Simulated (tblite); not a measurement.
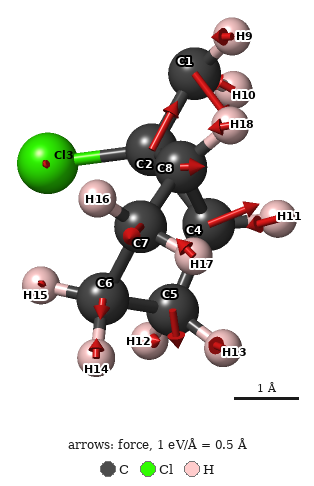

Starting geometry of C7H10Cl (multiplicity 2) with the computed forces as red arrows. The picture is a ball-and-stick view, seen from a free direction.

All numbers below come from tblite, GFN2-xTB geometry optimisation, gas phase. 

What follows when this structure is relaxed?

Answer. It isn't relaxed: the largest force vector, on C7, is 2.33 eV/Å. The final displacements have little in common with the starting forces (cosine between the two patterns 0.27). After 93 geometry steps the energy has fallen by 24.2 kcal/mol. The atom that moves furthest after the best rigid fit is H10 (1.30 Å). Largest moves by element: H 1.30 Å, Cl 0.24 Å, C 0.24 Å. Among the contacts that change: C1–C2 1.515 → 1.427 Å, C2–C8 1.490 → 1.535 Å, C1–H10 1.108 → 1.070 Å, C7–H17 1.127 → 1.092 Å. Among the angles between lasting bonds that change: C8–C4–H11 111.3° → 122.5°, H9–C1–H10 110.3° → 119.2°, C5–C6–C7 99.0° → 107.3°.

The GFN2-xTB geometry optimisation behind this (18 atoms in its input) took 0.69 s (wall time) on one thread of Arm Neoverse V1, with a peak memory of 0.18 GiB. The host was shared, so the time is rough.
